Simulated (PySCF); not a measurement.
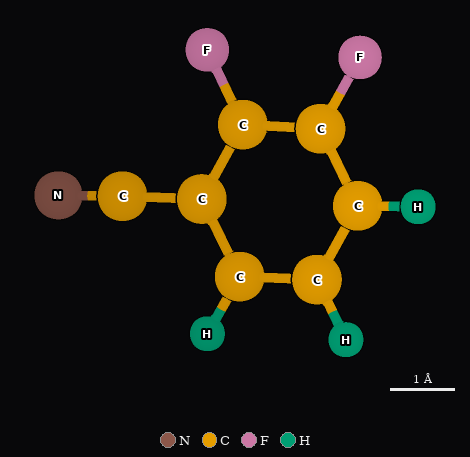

Figure 1. The structure (ball-and-stick view, seen at a tilt). Bond lengths as drawn: C–C 1.38 to 1.42 Å, C–F 1.34 Å, C–H 1.08 Å and C–N 1.14 Å.

## C₇H₃F₂N: NMR shielding calculation

- system: C₇H₃F₂N (2,3-difluorobenzonitrile), SMILES N#Cc1cccc(F)c1F
- method: GIAO LC-wPBE/6-31G* NMR shielding, non-relativistic, gas phase (PySCF 2.14.0)

Some settings of this run were made unusual or wrong on purpose. The geometry comes from this level: GFN2-xTB.

The program's output
```
final grid: 128776 points
cycle   1  E = -522.3938257307  dE =  2.502e+00  |g| = 9.110e-01  |ddm| = 4.226e+00
cycle   2  E = -522.3142937804  dE =  7.953e-02  |g| = 1.197e+00  |ddm| = 1.833e+00
cycle   3  E = -522.5798447876  dE = -2.656e-01  |g| = 9.037e-02  |ddm| = 1.063e+00
cycle   4  E = -522.5809899132  dE = -1.145e-03  |g| = 7.384e-02  |ddm| = 1.347e-01
cycle   5  E = -522.5821324225  dE = -1.143e-03  |g| = 1.163e-02  |ddm| = 7.269e-02
cycle   6  E = -522.5821679628  dE = -3.554e-05  |g| = 3.869e-03  |ddm| = 1.729e-02
converged SCF energy = -522.5821679628

GIAO shielding tensors (ppm)
atom      isotropic    diamagn.    paramagn.     s11        s22        s33       span
  0 N      -12.953     343.570    -356.523   -158.617   -130.099    249.859    408.476
  1 C       93.258     259.482    -166.224    -12.196     -5.169    297.138    309.334
  2 C       93.627     260.521    -166.894     16.708     87.784    176.390    159.681
  3 C       71.578     257.398    -185.820    -25.124     53.395    186.463    211.587
  4 C       77.481     257.185    -179.704    -18.617     57.423    193.638    212.255
  5 C       77.614     260.565    -182.951     -4.855     56.202    181.495    186.351
  6 C       48.289     253.119    -204.830    -11.195     43.303    112.759    123.954
  7 F      335.341     468.493    -133.153    263.768    310.368    431.886    168.118
  8 C       45.331     250.942    -205.612    -15.547     36.657    114.882    130.428
  9 F      329.224     467.358    -138.134    253.751    293.144    440.778    187.027
 10 H       24.817      29.441      -4.624     21.245     24.743     28.462      7.217
 11 H       25.030      28.625      -3.594     21.465     26.110     27.517      6.052
 12 H       24.914      28.670      -3.756     21.597     25.009     28.135      6.538
```

The run was set up as follows.

Input file
```
{"job": {"kind": "nmr", "xc": "LC-wPBE", "basis": "6-31G*", "pop": true, "scf": {"conv": 0.001, "max_cycle": 75}}, "charge": 0, "multiplicity": 1}
N      3.612124     0.202505    -0.240034
C      2.471349     0.145811    -0.164696
C      1.061399     0.047460    -0.070742
C      0.453780    -1.204734     0.037749
C     -0.920781    -1.304440     0.129236
C     -1.709066    -0.164673     0.115919
C     -1.111429     1.079313     0.008712
F     -1.875027     2.180458    -0.004523
C      0.269882     1.197177    -0.084663
F      0.836891     2.403442    -0.189345
H      1.075190    -2.086781     0.046598
H     -1.385095    -2.274239     0.212376
H     -2.783604    -0.220811     0.185686
```

The first line tells a small driver script what to run in PySCF; the rest is the geometry in Å.

Run as:
```bash
OMP_NUM_THREADS=1 python <driver script> task.json out
```

Outcome

| quantity | value |
| --- | --- |
| outcome | converged |
| total energy | −522.582168 hartree |
| HOMO | −10.24 eV |
| LUMO | 0.43 eV |
| dipole moment | 4.77 D |
| isotropic shielding, N | −13.0 ppm |
| isotropic shielding, C | 45.3 to 93.6 ppm |
| isotropic shielding, F | 329.2 to 335.3 ppm |
| isotropic shielding, H | 24.8 to 25.0 ppm |
| hardware | 1 CPU thread, shared host |
| wall time | 22 s |
| peak memory | 0.69 GiB |

Diagnosis

Some settings of this run were drawn to be unusual or wrong. It converged; results that depend on the unusual settings are not reference values.

Hardware: one thread of Arm Neoverse V2. The machine was shared with other jobs.
